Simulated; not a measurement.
**LiC6: relaxing cell and atoms**

The task, for LiC6: one run (relaxing cell and atoms).

Computed with an electronic-structure code (DFT r2SCAN, scalar-relativistic, plane waves, PAW, unless a step's input says otherwise).

**1. The system as given**

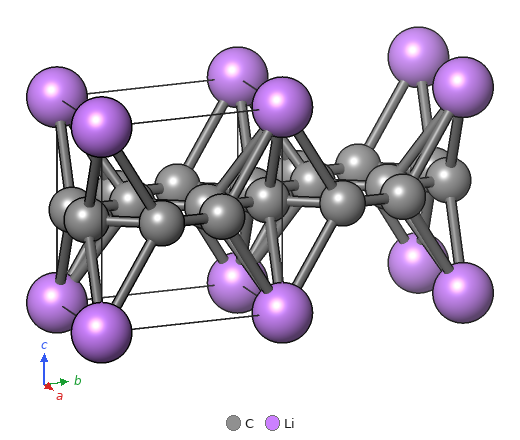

The starting structure, seen slightly off an axis (carbon grey, lithium purple). 1×2×1 cells are drawn. Atoms on the faces are drawn again on the opposite ones.

Structure file:

```xyz
7
Lattice="4.2608 0.0000 0.0000 -2.1304 3.6900 0.0000 0.0000 0.0000 3.7000" Properties=species:S:1:pos:R:3 pbc="T T T"
C     1.4203    0.0000    1.8500
C    -0.7101    1.2300    1.8500
C     1.4203    2.4600    1.8500
C     2.8406    0.0000    1.8500
C    -1.4203    2.4600    1.8500
C     0.7101    1.2300    1.8500
Li    0.0000    0.0000    0.0000
```

**2. Relaxing cell and atoms: LiC6, no spin**

input.yaml reads:

```yaml
crystal:
  lattice:
    - [4.2608449866, 0.0, 0.0]
    - [-2.1304224933, 3.69, 0.0]
    - [0.0, 0.0, 3.7]
  atoms:
    - { symbol: C, position: [0.3333333333, 0.0, 0.5] }
    - { symbol: C, position: [0.0, 0.3333333333, 0.5] }
    - { symbol: C, position: [0.6666666667, 0.6666666667, 0.5] }
    - { symbol: C, position: [0.6666666667, 0.0, 0.5] }
    - { symbol: C, position: [0.0, 0.6666666667, 0.5] }
    - { symbol: C, position: [0.3333333333, 0.3333333333, 0.5] }
    - { symbol: Li, position: [0.0, 0.0, 0.0] }
scf:
  occupations: { method: methfessel_paxton, width: 0.1 }
output:
  forces: true
  stress: true
  eigenvalues: true
  write_density: true
  write_potential: true
  elf: true
  volumetric_format: npy
kpoints:
  mp_grid: { grid: [15, 15, 14] }
hamiltonian:
  xc: r2scan
relax:
  f_tol: 0.01
  adjacent_minimum: "off"
  cell: { stress_tol: 0.05 }
```

Launch:

```sh
$ dft run input.yaml --threads 2 --pin off --max-ram 6144MiB --backend cpu --events-out ev --progress --plain --runs-dir out
```

The log of the run:

```text
Warning: RAYON_NUM_THREADS=2 ignored (pool sized by the plan → 2); use --threads N
Engine: dft, x86_64-unknown-linux-gnu
Pseudopotentials: kind: paw
Pseudopotential: C, paw, valence charge 4, recommended cutoff 500 eV (meta_gga), C.paw
Pseudopotential: Li, paw, valence charge 3, recommended cutoff 500 eV (meta_gga), Li.paw
Functional definition: r2SCAN
  parameter k0 = 0.174
  parameter k1 = 0.065
  parameter a1 = 4.9479
  exchange = r2scan_x(k0 = k0, k1 = k1, a1 = a1)
  correlation = r2scan_c
Crystal: 7 atoms, lattice volume = 58.173 Å³
Basis set: ecut = 500 eV, 1483 PW (Γ), exchange–correlation on 128×128×108 points (64 copies of the dense FFT grid, shifted against one another)
Bands: 21, of which v1, the nominal top of the filled ones, is band 14 counted from 1 (13 counted from 0)
Symmetry: 24 space group operations
Space group: P6/mmm (ITA 191), of the structure as read, at distance tolerance 3.9e-5 Å
k-points: 216 of 3150
Non-local potential: C, projectors of the file, l = 0: 2, l = 1: 2, l = 2: 1
Non-local potential: Li, projectors of the file, l = 0: 3, l = 1: 2, l = 2: 1
PAW form: soft (Blöchl's): semilocal exchange-correlation on the pseudo side does not see the compensation charge
PAW frozen core: C, regenerated for the run's functional (the file was generated under x = pbe(κ = 0.804, μ = 0.2195149727645171), c = pbe(β = 0.06672455060314922))
PAW one-centre angular grid: C, 302 points (default); XC on 239 of its mesh's 2573 points in the sphere
PAW one-centre angular grid: Li, 302 points (default); XC on 327 of its mesh's 2665 points in the sphere
Initial density: superposition of atomic densities (neutral atoms: chi_scale 0, normalization atom), corrected by the library's trained network
Initial wavefunctions: pseudopotential atomic-orbital guess
Functional: x = r2scan, c = r2scan; τ floored in thin density (d = 2e-4 eV/Å³)
SCF iter   1: F=—  HF=-1715.154731 eV  |F-HF|=—  |Δ(HF+E_count)|=         —  Δρ=7.13e-3  dr2=1.41e-2  dr2_τ=1.35e0  ethr=1.77e-3  ⟨swp⟩=5.8  Hψ=23759  notcnv=0  defer=78
preconditioner: auto → LDOS  [metal: Δε(μ)=0.017 eV  Ē_g=16.817 eV  σ=0.100 eV  W_gap=0.14  n_scr=8 (ndim 8)  ℏωp=24.3 eV  f_vac=0.020  D(μ)=1.02/eV (n_scr^D=8)  β→1.0]
SCF iter   2: F=—  HF=-1715.282617 eV  |F-HF|=—  |Δ(HF+E_count)|=   1.28e-1  S|Δr|=    0.00e0  Δρ=1.70e-3  dr2=1.68e-3  dr2_τ=9.12e-5  ethr=5.24e-5  ⟨swp⟩=2.0  Hψ=10364  notcnv=0  defer=436
SCF iter   3: F=—  HF=-1715.282426 eV  |F-HF|=—  |Δ(HF+E_count)|=   1.91e-4  S|Δr|=    0.00e0  Δρ=6.59e-4  dr2=3.69e-4  dr2_τ=1.90e-5  ethr=6.22e-6  ⟨swp⟩=2.5  Hψ=7514  notcnv=0  defer=436
SCF iter   4: F=—  HF=-1715.282306 eV  |F-HF|=—  |Δ(HF+E_count)|=   1.20e-4  S|Δr|=    0.00e0  Δρ=2.04e-4  dr2=3.41e-5  dr2_τ=2.89e-7  ethr=1.37e-6  ⟨swp⟩=2.3  Hψ=6348  notcnv=0  defer=436
SCF iter   5: F=—  HF=-1715.282295 eV  |F-HF|=—  |Δ(HF+E_count)|=   1.07e-5  S|Δr|=    0.00e0  Δρ=5.22e-5  dr2=1.99e-6  dr2_τ=2.90e-8  ethr=1.26e-7  ⟨swp⟩=2.2  Hψ=6609  notcnv=0  defer=436
SCF iter   6: F=-1715.282295 eV  HF=-1715.282295 eV  |F-HF|=2.13e-8  |Δ(HF+E_count)|=   6.20e-7  S|Δr|=    0.00e0  Δρ=6.53e-6  dr2=3.29e-8  dr2_τ=1.71e-9  ethr=3.70e-10  ⟨swp⟩=13.3  Hψ=35251  notcnv=0
SCF 1 converged in 6 iterations: F = -1715.282295 eV  dr2 = 3.29e-8
relax step   1: F+E_penalty+E_count = -1715.28229478 eV  Δ(F+E_penalty+E_count) = +0.000e0 eV  max|allowed force component| = 1.089e-1 eV/Å  Δτ_max = 0.0000 Å  P = +8.062 GPa  Ω = 58.173 Å³  (6 SCF iters, dr2 threshold 1.00e-7 eV, accepted)
Crystal: 7 atoms, lattice volume = 58.755 Å³
Initial density: handed on by an earlier stage of this run
Initial wavefunctions: those handed on with the density
iter 1 solved again at ethr=4.04e-5 eV; its pass at ethr=3.10e-3 eV (dr2=1.09e-2 eV) is discarded
SCF iter   1: F=—  HF=-1715.326570 eV  |F-HF|=—  |Δ(HF+E_count)|=         —  Δρ=4.13e-3  dr2=1.08e-2  dr2_τ=5.95e-3  ethr=4.04e-5  ⟨swp⟩=1.3  Hψ=27412  notcnv=0
preconditioner: auto → LDOS  [metal: Δε(μ)=0.017 eV  Ē_g=16.641 eV  σ=0.100 eV  W_gap=0.14  n_scr=8 (ndim 8)  ℏωp=24.2 eV  f_vac=0.031  D(μ)=1.02/eV (n_scr^D=8)  β→1.0]
SCF iter   2: F=—  HF=-1715.324897 eV  |F-HF|=—  |Δ(HF+E_count)|=   1.67e-3  S|Δr|=    0.00e0  Δρ=1.07e-3  dr2=4.17e-4  dr2_τ=1.76e-4  ethr=4.01e-5  ⟨swp⟩=2.0  Hψ=6984  notcnv=0
SCF iter   3: F=—  HF=-1715.324948 eV  |F-HF|=—  |Δ(HF+E_count)|=   5.14e-5  S|Δr|=    0.00e0  Δρ=1.24e-4  dr2=9.42e-6  dr2_τ=3.98e-7  ethr=1.54e-6  ⟨swp⟩=2.0  Hψ=7062  notcnv=0
SCF iter   4: F=—  HF=-1715.324951 eV  |F-HF|=—  |Δ(HF+E_count)|=   3.41e-6  S|Δr|=    0.00e0  Δρ=3.15e-5  dr2=8.16e-7  dr2_τ=4.45e-8  ethr=2.59e-9  ⟨swp⟩=14.1  Hψ=39125  notcnv=0
SCF iter   5: F=-1715.324951 eV  HF=-1715.324951 eV  |F-HF|=2.34e-9  |Δ(HF+E_count)|=   2.17e-7  S|Δr|=    0.00e0  Δρ=6.81e-6  dr2=1.80e-8  dr2_τ=2.11e-9  ethr=2.59e-9  ⟨swp⟩=10.6  Hψ=31852  notcnv=0
the search or the solves at the SCF's close seem to have found levels that the self-consistency loop had missed (the run counts 3). By its estimate they hold under 1e-12 electrons; where the run keeps them, the occupations were computed again with them
SCF 2 converged in 5 iterations: F = -1715.324951 eV  dr2 = 1.80e-8
relax step   2: F+E_penalty+E_count = -1715.32495112 eV  Δ(F+E_penalty+E_count) = -4.266e-2 eV  max|allowed force component| = 5.551e-2 eV/Å  Δτ_max = 0.0006 Å  P = +2.491 GPa  Ω = 58.755 Å³  energy of the carried Pulay correction = -2.039e-4 eV  (5 SCF iters, dr2 threshold 7.00e-7 eV, accepted)
Crystal: 7 atoms, lattice volume = 59.051 Å³
iter 1 solved again at ethr=7.71e-6 eV; its pass at ethr=3.10e-3 eV (dr2=2.08e-3 eV) is discarded
SCF iter   1: F=—  HF=-1715.329769 eV  |F-HF|=—  |Δ(HF+E_count)|=         —  Δρ=1.81e-3  dr2=2.15e-3  dr2_τ=1.18e-3  ethr=7.71e-6  ⟨swp⟩=2.4  Hψ=26330  notcnv=0
preconditioner: auto → LDOS  [metal: Δε(μ)=0.017 eV  Ē_g=16.594 eV  σ=0.100 eV  W_gap=0.15  n_scr=8 (ndim 8)  ℏωp=24.2 eV  f_vac=0.031  D(μ)=1.04/eV (n_scr^D=8)  β→1.0]
SCF iter   2: F=—  HF=-1715.329445 eV  |F-HF|=—  |Δ(HF+E_count)|=   3.23e-4  S|Δr|=    0.00e0  Δρ=4.81e-4  dr2=8.49e-5  dr2_τ=3.40e-5  ethr=7.71e-6  ⟨swp⟩=2.0  Hψ=6981  notcnv=0
SCF iter   3: F=—  HF=-1715.329460 eV  |F-HF|=—  |Δ(HF+E_count)|=   1.45e-5  S|Δr|=    0.00e0  Δρ=6.68e-5  dr2=3.29e-6  dr2_τ=1.62e-7  ethr=3.14e-7  ⟨swp⟩=2.0  Hψ=7053  notcnv=0
SCF iter   4: F=-1715.329460 eV  HF=-1715.329460 eV  |F-HF|=2.75e-7  |Δ(HF+E_count)|=   3.66e-7  S|Δr|=    0.00e0  Δρ=2.45e-5  dr2=4.99e-7  dr2_τ=2.53e-8  ethr=2.59e-9  ⟨swp⟩=13.2  Hψ=37109  notcnv=0
the search or the solves at the SCF's close seem to have found levels that the self-consistency loop had missed (the run counts 1). By its estimate they hold under 1e-12 electrons; where the run keeps them, the occupations were computed again with them
SCF 3 converged in 4 iterations: F = -1715.329460 eV  dr2 = 4.99e-7
relax step   3: F+E_penalty+E_count = -1715.32945980 eV  Δ(F+E_penalty+E_count) = -4.509e-3 eV  max|allowed force component| = 1.113e-2 eV/Å  Δτ_max = 0.0005 Å  P = +0.141 GPa  Ω = 59.051 Å³  energy of the carried Pulay correction = -3.072e-4 eV  (4 SCF iters, dr2 threshold 7.00e-7 eV, accepted)
[... 7 lines left out ...]
relax step   4: F+E_penalty+E_count = -1715.32946939 eV  Δ(F+E_penalty+E_count) = -9.588e-6 eV  max|allowed force component| = 9.271e-4 eV/Å  Δτ_max = 0.0001 Å  P = +0.034 GPa  Ω = 59.077 Å³  energy of the carried Pulay correction = -3.161e-4 eV  (3 SCF iters, dr2 threshold 7.22e-8 eV, accepted)
[... 8 lines left out ...]
relax step   5: F+E_penalty+E_count = -1715.32946682 eV  Δ(F+E_penalty+E_count) = +2.571e-6 eV  max|allowed force component| = 1.824e-3 eV/Å  Δτ_max = 0.0000 Å  P = +0.004 GPa  Ω = 59.119 Å³  energy of the carried Pulay correction = -3.308e-4 eV  (4 SCF iters, dr2 threshold 1.33e-8 eV, accepted)
Initial wavefunctions: pseudopotential atomic-orbital guess (no wavefunctions were taken with the density)
iter 1 solved again at ethr=9.46e-9 eV; its pass at ethr=3.10e-3 eV (dr2=2.56e-6 eV) is discarded
SCF iter   1: F=—  HF=-1715.329866 eV  |F-HF|=—  |Δ(HF+E_count)|=         —  Δρ=7.93e-5  dr2=1.63e-7  dr2_τ=2.40e-7  ethr=9.46e-9  ⟨swp⟩=4.2  Hψ=37917  notcnv=0
preconditioner: auto → LDOS  [metal: Δε(μ)=0.021 eV  Ē_g=16.604 eV  σ=0.100 eV  W_gap=0.17  n_scr=8 (ndim 8)  ℏωp=24.1 eV  f_vac=0.031  D(μ)=1.05/eV (n_scr^D=8)  β→1.0]
SCF iter   2: F=—  HF=-1715.329864 eV  |F-HF|=—  |Δ(HF+E_count)|=   1.53e-6  S|Δr|=    0.00e0  Δρ=3.16e-6  dr2=5.24e-9  dr2_τ=9.10e-10  ethr=6.05e-10  ⟨swp⟩=2.0  Hψ=7494  notcnv=0
SCF iter   3: F=—  HF=-1715.329864 eV  |F-HF|=—  |Δ(HF+E_count)|=  8.42e-10  S|Δr|=    0.00e0  Δρ=6.00e-7  dr2=1.65e-10  dr2_τ=4.12e-11  ethr=1.94e-11  ⟨swp⟩=2.0  Hψ=7489  notcnv=0
SCF iter   4: F=-1715.329864 eV  HF=-1715.329864 eV  |F-HF|=5.91e-12  |Δ(HF+E_count)|=  6.82e-13  S|Δr|=    0.00e0  Δρ=1.61e-7  dr2=1.80e-11  dr2_τ=1.16e-12  ethr=1.00e-12  ⟨swp⟩=8.7  Hψ=24436  notcnv=0
SCF 6 converged in 4 iterations: F = -1715.329864 eV  dr2 = 1.80e-11
relax step   6: F+E_penalty+E_count = -1715.32986405 eV  Δ(F+E_penalty+E_count) = -3.972e-4 eV  max|allowed force component| = 1.853e-3 eV/Å  Δτ_max = 0.0000 Å  P = -0.005 GPa  Ω = 59.119 Å³  stress off target by 8.38e-3 GPa  SCF on the basis re-selected at this cell (its energy is not comparable with the rows above)  (4 SCF iters)
basis re-selected at this cell: Δ(F+E_penalty+E_count) = -3.972e-4 eV, ΔP = -0.009 GPa vs the last step (what re-selecting the basis moved, of the pressure what is left beyond the Pulay correction that the steps carried, after the strain that the cell walked since its last selection, with what the two solves' SCF thresholds leave and, on support functions, any second-order correction that the steps lacked; it is no measure of the basis error at this ecutwfc). This SCF's stress stands 8.38e-3 GPa from its target on what of the cell is left free (relax.cell.stress_tol is 5.00e-2 GPa) and its largest allowed force component is 1.85e-3 eV/Å (relax.f_tol is 1.00e-2 eV/Å): within both
SCF converged after 4 iterations
Stability not checked: this state was not tested for a lower state beside it, because cold or Methfessel-Paxton smearing, or corrected tetrahedra, fill the levels in a way that the test cannot read (fill_not_monotonic; see scf.lower_state_search)
Free energy (F): -1715.329864 eV
Harris-Foulkes:  -1715.329864 eV  (|F-HF|=5.91e-12)
Internal energy: -1715.330098 eV  (E = F + TS)
E sigma→0 (E₀):  -1715.329922 eV
Entropy (-TS):   0.000233 eV (0.033 meV/atom)
Fermi energy:    8.686981 eV
--- Per-component energies (eV) ---
  E_band       = -133.951332
  E_kinetic    = 571.898030
  E_local      = -1032.396685  (includes V_loc(G=0)·N_el)
  E_nonlocal   = 126.747681
  E_hartree    = 321.852269
  E_xc         = -295.822556
  E_vxc        = -410.343590  (∫ρ·V_xc dr)
  E_paw        = -627.028235  (= ΣΔE_a)
  E_vpaw       = -56.458408  (= ΣTr[D̂ρ^β])
  E_aug_tail   = -0.000080  (compensation charges beyond the density's cutoff)
  E_vtau       = 22.897239  (kinetic-family band-sum trace: ∫τ·v_τ [+ j·A + Jᵃ·Aᵃ] dr)
  E_ewald      = -780.431878
  E_core_change = -0.148642  (= ΣΔE_core)
  E_smearing   = 0.000233  (= −TS)
  E_closure    = -0.000000  (closes the sum)
  Σ components = -1715.329864   (vs F -1715.329864, Δ=0.00e0)
--- Forces (eV/Å), atoms counted from 1 ---
  atom   1  C     -0.00185273    -0.00000000     0.00000000
  atom   2  C      0.00092636    -0.00160451     0.00000000
  atom   3  C      0.00092636     0.00160451     0.00000000
  atom   4  C      0.00185273     0.00000000    -0.00000000
  atom   5  C     -0.00092636     0.00160451    -0.00000000
  atom   6  C     -0.00092636    -0.00160451    -0.00000000
  atom   7  Li     0.00000000     0.00000000     0.00000000
  max |Σ_I F_I| component: 1.63e-17 eV/Å
--- Stress (GPa, compression-positive) ---
       -0.008382       0.000000       0.000000
        0.000000      -0.008382       0.000000
        0.000000       0.000000       0.001464
  P = ⅓ Tr σ = -0.0051 GPa (-0.051 kbar)
--- Band table (eV; the first three rows and the last of 216) ---
  k-point 0: bands = ["-40.6430", "-13.4578", "-6.4136", "-6.4136", "-6.1038", "-6.1038", "-3.8496", "-3.5603", "-0.5568", "4.0823", "4.0823", "7.1417", "7.1417", "7.5210", "7.5210", "10.2974", "15.4853", "15.4853", "16.4388", "16.4388", "17.3188"]
  k-point 1: bands = ["-40.6429", "-13.4528", "-6.4071", "-6.4071", "-6.0989", "-6.0989", "-3.8520", "-3.5568", "-0.6202", "4.0833", "4.0833", "7.0605", "7.0605", "7.4663", "7.4663", "10.4757", "15.5256", "15.5256", "16.5833", "16.5833", "17.3337"]
  k-point 2: bands = ["-40.6427", "-13.4387", "-6.3887", "-6.3887", "-6.0849", "-6.0849", "-3.8583", "-3.5470", "-0.7920", "4.0859", "4.0859", "6.8437", "6.8437", "7.3175", "7.3175", "10.9897", "15.5996", "15.5996", "17.0322", "17.0322", "17.3768"]
  k-point 215: bands = ["-40.6411", "-10.8854", "-10.5281", "-10.5281", "-2.9424", "-2.9424", "-2.8866", "1.1984", "1.1984", "1.3024", "1.3024", "1.3188", "1.4305", "11.3589", "11.3589", "11.8254", "14.6294", "15.0001", "15.0001", "17.3973", "17.3973"]
--- Relaxed structure (5 steps of the walk, 5 accepted, 1 SCFs on fresh bases) ---
  F+E_penalty+E_count = -1715.32986405 eV   max|allowed force component| = 1.853e-3 eV/Å   (the final SCF, on the basis selected at the relaxed cell)
  cell:  # Å, volume = 59.1191 Å³
    - [4.306312605739083, 1.272915354898064e-33, 8.559638781636894e-34]
    - [-2.1531563028695415, 3.729376113207208, 1.5589714674647202e-33]
    - [7.4329536961766615e-34, 1.9923381041298266e-33, 3.681169883858282]
  atoms:
    - { symbol: C, position: [0.3336155089524959, 8.427699088070196e-21, 0.5] }
    - { symbol: C, position: [5.551115123125783e-17, 0.33361550895249603, 0.5] }
    - { symbol: C, position: [0.6663844910475042, 0.6663844910475043, 0.5] }
    - { symbol: C, position: [0.6663844910475041, 8.427699088070204e-21, 0.5] }
    - { symbol: C, position: [1.1102230246251565e-16, 0.6663844910475043, 0.5] }
    - { symbol: C, position: [0.333615508952496, 0.33361550895249603, 0.5] }
    - { symbol: Li, position: [1.4449248482854633e-21, 8.427699088070134e-21, 1.1591269220898192e-69] }
```

Wall time 39 s (2 threads of AMD EPYC 9R45 (Zen 5), shared host); peak memory 0.73 GiB.

The steps of the relaxation:

| step | energy from step 1 (eV/cell) | largest force component (eV/Å) | pressure (GPa) | volume (Å³) |
| --- | --- | --- | --- | --- |
| 1 | 0.0000 | 0.1089 | 8.06 | 58.17 |
| 2 | -0.0427 | 0.0555 | 2.49 | 58.75 |
| 3 | -0.0472 | 0.0111 | 0.14 | 59.05 |
| 4 | -0.0472 | 0.0009 | 0.03 | 59.08 |
| 5 | -0.0472 | 0.0018 | 0.00 | 59.12 |
| 6 | -0.0476 | 0.0019 | -0.01 | 59.12 |

Step 1 is the start. Step 6 repeats the geometry before it on a plane-wave basis chosen anew for that cell, so its energy need not be comparable with the rows above.

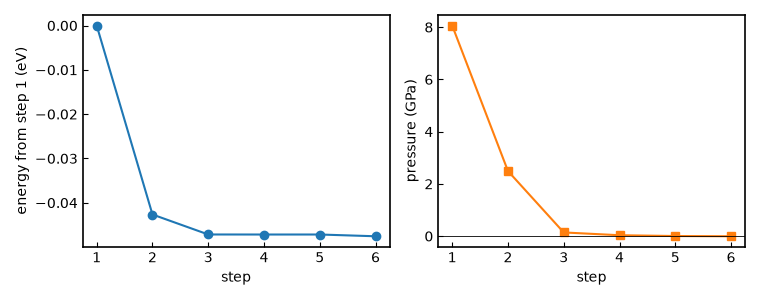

Energy and pressure along the relaxation.

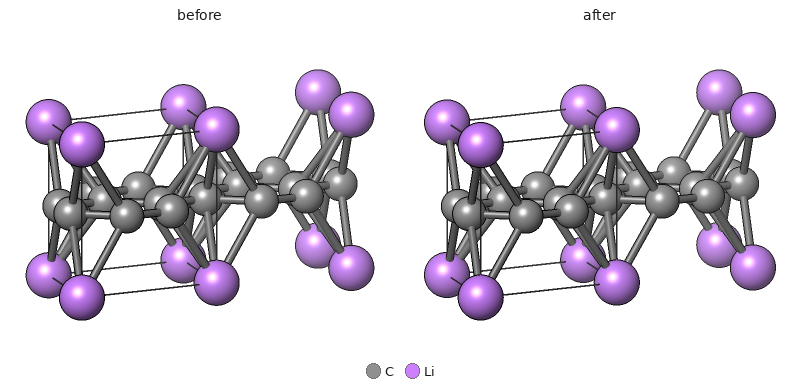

The structure before (left) and after (right) the relaxation, drawn at the same scale. The change is too small to see at this scale.

|  | before | after | change |
| --- | --- | --- | --- |
| a (Å) | 4.261 | 4.306 | +1.1 % |
| b (Å) | 4.261 | 4.306 | +1.1 % |
| c (Å) | 3.700 | 3.681 | -0.5 % |
| volume (Å³/atom) | 8.31 | 8.45 | +1.6 % |
| shortest distance (Å) | 1.420 | 1.433 | +0.9 % |
| space group (0.01 Å) | P6/mmm | P6/mmm | same |

The run keeps the 24 symmetry operations of the start, so it could not have lowered the symmetry.

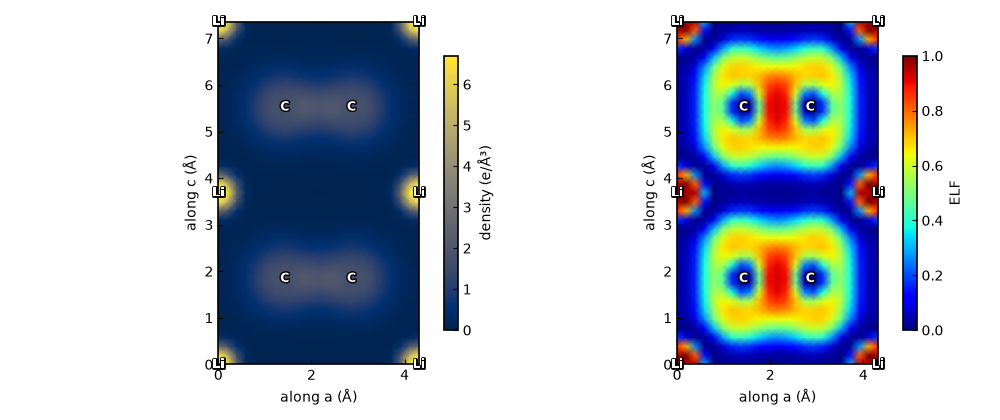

Density (left) and ELF (right) in a lattice plane of the grid's cell (edges 4.31 and 3.68 Å, at 0.000 of the third edge), which holds C and Li. Only atoms in the plane are labelled; the density scale stops at 6.69 e/Å³. Both are smooth fields of the valence electrons: close to the nuclei they are not physical.

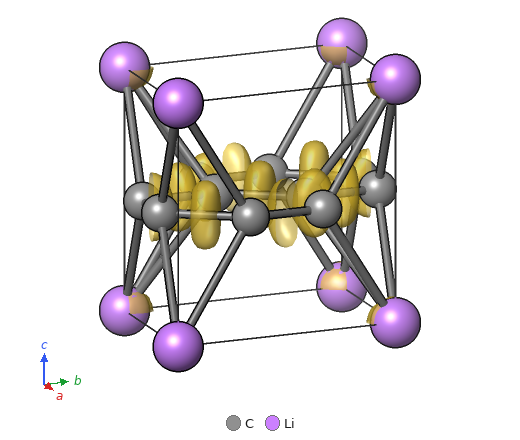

Surface of ELF = 0.85, drawn in one cell.

Maxima of ELF outside the ion cores: 0.94 on the C–C line, 0.7 Å from C.

**3. Summary of results**

```
step  volume (Å³/atom)  pressure (GPa)  energy (eV)  gap on the mesh (eV)  time
   2              8.45             0.0    -1715.330                  0.00  39 s
```

```
            quantity                                                                       value
relaxed cell, step 2  a = 4.306 Å, b = 4.306 Å, c = 3.681 Å, α = 90.00°, β = 90.00°, γ = 120.00°
```

**Reading.** The values hold for the settings typed; their convergence was not tested in this session.
